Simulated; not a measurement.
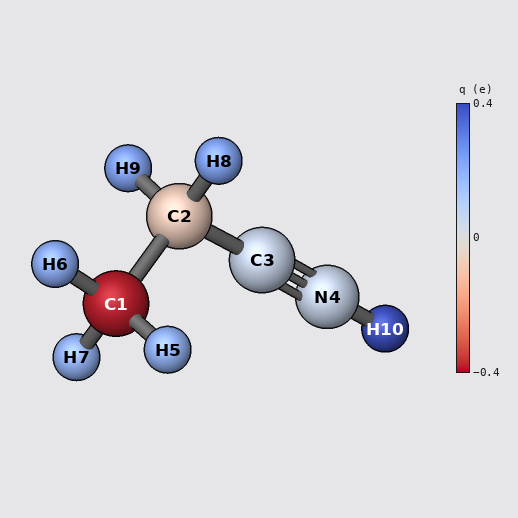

Atoms are coloured by their Mulliken charges. The species has charge +1 and is a spin singlet. The computed structure is the end point of a PBE0-D4/def2-TZVP optimisation. No frequency run is at hand to confirm it as a minimum. Method: RKS PBE0-D4/def2-TZVP.

Which atom carries the highest charge (most positive or least negative)?

Answer. H10 (0.39 e).

And the lowest?

Answer. C1 (−0.38 e).

List the Mulliken charges.

```json
{"atom": "C1", "value (e)": "−0.38"}
{"atom": "C2", "value (e)": "−0.07"}
{"atom": "C3", "value (e)": "0.05"}
{"atom": "N4", "value (e)": "0.05"}
{"atom": "H5", "value (e)": "0.17"}
{"atom": "H6", "value (e)": "0.19"}
{"atom": "H7", "value (e)": "0.17"}
{"atom": "H8", "value (e)": "0.21"}
{"atom": "H9", "value (e)": "0.21"}
{"atom": "H10", "value (e)": "0.39"}
```

Mulliken values depend strongly on the basis set and can even reverse the polarity of a bond.

Cost: the PBE0-D4/def2-TZVP relaxation behind this (10 atoms in its input) took 20 s on 2 threads of Arm Neoverse V1. Command: `dft run in.yaml --threads 2 --pin off --events-out ev --progress --plain --max-ram 4352MiB`. The host was shared, so the time is rough. The program was a development build.
